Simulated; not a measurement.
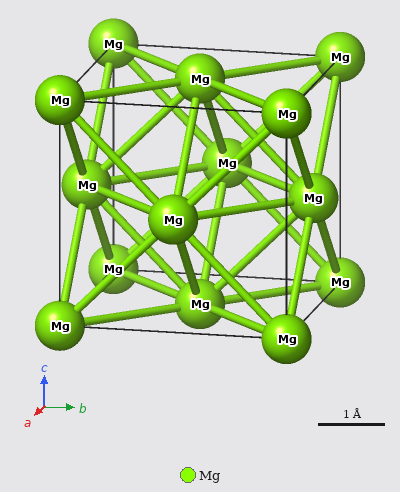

**Figure 1.** The structure as given in the input (ball-and-stick view of the cell 4 times as large as that of the calculation, set on its symmetry axes, seen slightly off an axis). An atom can appear more than once, as a periodic image. Near neighbours in the periodic cell (some may lie outside the picture): Mg has 12 Mg at 2.53 Å.

**Mg: single-point calculation**

Mg (Fm-3m, 1 atom in the cell), computed with DFT, PBE, PAW with the program's default frozen-core files, scalar-relativistic, no spin polarisation.

Its volume is 0.50 times that of the source entry. It belongs to a series of runs on one base structure; here: volume scaled by 0.497, to set the pressure.

**Input file**
```yaml
crystal:
  lattice:
    - [0.0, 1.7914560781, 1.7914560781]
    - [1.7914560781, 0.0, 1.7914560781]
    - [1.7914560781, 1.7914560781, 0.0]
  atoms:
    - { symbol: Mg, position: [0.0, 0.0, 0.0] }
kpoints:
  mp_grid: { grid: [18, 18, 18] }
scf:
  occupations: { method: fermi_dirac, width: 0.1 }
hamiltonian:
  xc: pbe
  pseudopotentials: { kind: paw }
output:
  forces: true
  stress: true
  eigenvalues: true
```

Run on 1 thread of Arm Neoverse V2, 112 GiB of memory available, shared host.

Command:
```bash
dft run input.yaml --threads 1 --pin off --max-ram 3584MiB --backend cpu --events-out ev --progress --plain --runs-dir out
```

**The program's output**
```
Engine: dft, aarch64-unknown-linux-gnu
Pseudopotentials: kind: paw
Pseudopotential: Mg, paw, valence charge 10, recommended cutoff 420 eV (normal), Mg.paw
Functional definition: PBE
  parameter kappa = 0.804
  parameter beta = 0.06672455060314922
  exchange = pbe_x(kappa = kappa, mu = beta*pi^2/3)
  correlation = pbe_c(beta = beta)
Crystal: 1 atoms, lattice volume = 11.499 Å³
Basis set: ecut = 420 eV, 229 PW (Γ), exchange–correlation on 36×36×36 points (8 copies of the dense FFT grid, shifted against one another)
Bands: 9, of which v1, the nominal top of the filled ones, is band 5 counted from 1 (4 counted from 0)
Symmetry: 48 space group operations
Space group: Fm-3m (ITA 225), of the structure as read, at distance tolerance 2.3e-5 Å
k-points: 195 of 5832
Non-local potential: Mg, projectors of the file, l = 0: 3, l = 1: 2, l = 2: 1
PAW form: soft (Blöchl's): semilocal exchange-correlation on the pseudo side does not see the compensation charge
PAW one-centre angular grid: Mg, 110 points (default); XC on 64 Gauss nodes
Initial density: superposition of atomic densities (neutral atoms: chi_scale 0, normalization atom), corrected by the library's trained network
Initial wavefunctions: pseudopotential atomic-orbital guess
Functional: x = pbe(κ = 0.804, μ = 0.2195149727645171), c = pbe(β = 0.06672455060314922)
SCF iter   1: F=—  HF=-1921.858355 eV  |F-HF|=—  |Δ(HF+E_count)|=         —  Δρ=6.10e-4  dr2=2.63e-5  ethr=1.77e-3  ⟨swp⟩=5.0  Hψ=11976  notcnv=0
preconditioner: auto → none  [metal: Δε(μ)=0.084 eV  Ē_g=15.019 eV  σ=0.100 eV  W_gap=0.21  n_scr=0 (ndim 8)  ℏωp=15.5 eV  f_vac=0.000  D(μ)=0.32/eV (n_scr^D=0)]
SCF iter   2: F=—  HF=-1921.858385 eV  |F-HF|=—  |Δ(HF+E_count)|=   2.99e-5  Δρ=3.08e-4  dr2=6.60e-6  ethr=2.63e-7  ⟨swp⟩=2.5  Hψ=4230  notcnv=0
SCF iter   3: F=—  HF=-1921.858389 eV  |F-HF|=—  |Δ(HF+E_count)|=   3.95e-6  Δρ=8.88e-5  dr2=3.06e-7  ethr=6.60e-8  ⟨swp⟩=2.0  Hψ=2714  notcnv=0
SCF iter   4: F=—  HF=-1921.858389 eV  |F-HF|=—  |Δ(HF+E_count)|=   3.61e-7  Δρ=4.59e-5  dr2=7.94e-8  ethr=3.06e-9  ⟨swp⟩=2.8  Hψ=2899  notcnv=0
iter 5 did not close the SCF: its close was put off for the readings that it lacked (scf_convergence_deferred on its scf_iter line)
SCF iter   5: F=-1921.858389 eV  HF=-1921.858389 eV  |F-HF|=1.21e-8  |Δ(HF+E_count)|=   1.18e-7  Δρ=1.23e-5  dr2=5.27e-9  ethr=7.94e-10  ⟨swp⟩=2.0  Hψ=2734  notcnv=0
SCF iter   6: F=-1921.858389 eV  HF=-1921.858389 eV  |F-HF|=1.54e-9  |Δ(HF+E_count)|=   6.65e-9  Δρ=4.20e-6  dr2=6.23e-10  ethr=5.27e-11  ⟨swp⟩=2.0  Hψ=5271  notcnv=0
SCF 1 converged in 6 iterations: F = -1921.858389 eV  dr2 = 6.23e-10
  greatest PAW one-centre occupation: 1.000 electrons in one spin orbital (limit 2), on the Mg atom at site 0 (counted from 0), in its partial waves of l = 1
```

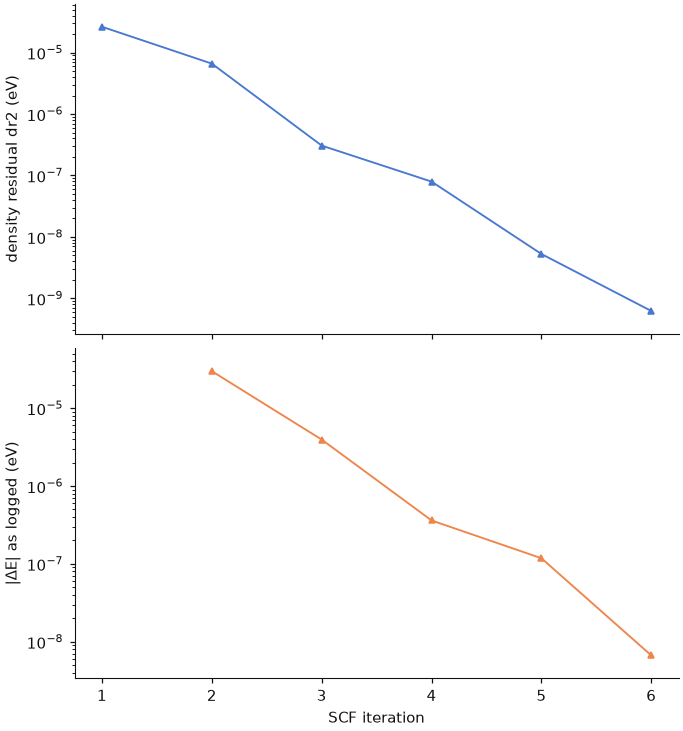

**Figure 2.** Convergence of the self-consistent field: density residual dr2 and size of the energy change against the SCF iteration. The residual falls at every step.

```
SCF converged after 6 iterations
Free energy (F): -1921.858389 eV
Harris-Foulkes:  -1921.858389 eV  (|F-HF|=1.54e-9)
Internal energy: -1921.848228 eV  (E = F + TS)
E sigma→0 (E₀):  -1921.853308 eV
Entropy (-TS):   -0.010161 eV (-10.161 meV/atom)
Fermi energy:    13.546724 eV
--- Per-component energies (eV) ---
  E_band       = -277.416415
  E_kinetic    = 81.412651
  E_local      = -1321.601850  (includes V_loc(G=0)·N_el)
  E_nonlocal   = 96.391499
  E_hartree    = 464.786049
  E_xc         = -31.889277
  E_vxc        = -41.321086  (∫ρ·V_xc dr)
  E_paw        = -289.624284  (= ΣΔE_a)
  E_vpaw       = -21.870745  (= ΣTr[D̂ρ^β])
  E_aug_tail   = -0.000003  (compensation charges beyond the density's cutoff)
  E_ewald      = -921.323013
  E_smearing   = -0.010161  (= −TS)
  E_closure    = 0.000000  (closes the sum)
  Σ components = -1921.858389   (vs F -1921.858389, Δ=0.00e0)
--- Forces (eV/Å), atoms counted from 1 ---
  atom   1  Mg     0.00000000     0.00000000     0.00000000
  max |Σ_I F_I| component: 3.18e-32 eV/Å
--- Stress (GPa, compression-positive) ---
       94.131968       0.000000       0.000000
       -0.000000      94.131968      -0.000000
       -0.000000      -0.000000      94.131968
  P = ⅓ Tr σ = 94.1320 GPa (941.320 kbar)
--- Band table (eV; the first three rows and the last of 195) ---
  k-point 0: bands = ["-62.0440", "-28.5822", "-28.5822", "-28.5822", "3.1036", "30.8539", "30.8539", "30.8539", "34.1977"]
  k-point 1: bands = ["-62.0419", "-28.5940", "-28.5836", "-28.5836", "3.2151", "29.3977", "30.7980", "30.7980", "35.0823"]
  k-point 2: bands = ["-62.0360", "-28.6278", "-28.5877", "-28.5877", "3.5479", "26.9506", "30.6412", "30.6412", "35.1257"]
  k-point 194: bands = ["-61.9536", "-28.8429", "-28.8042", "-28.7175", "15.1001", "15.2051", "16.0750", "21.9926", "34.3067"]
```

**Summary**

- outcome: converged
- space group (tolerance 0.01 Å): Fm-3m (225)
- electrons treated: 10
- free energy: −1921.8584 eV
- Fermi energy: 13.547 eV
- pressure: 94.13 GPa
- largest force (length of the vector): under 0.001 eV/Å
- wall time: 1.3 s
- peak memory: 0.26 GiB

The cell is under a pressure of 94 GPa at this level, so it is not at its equilibrium volume.
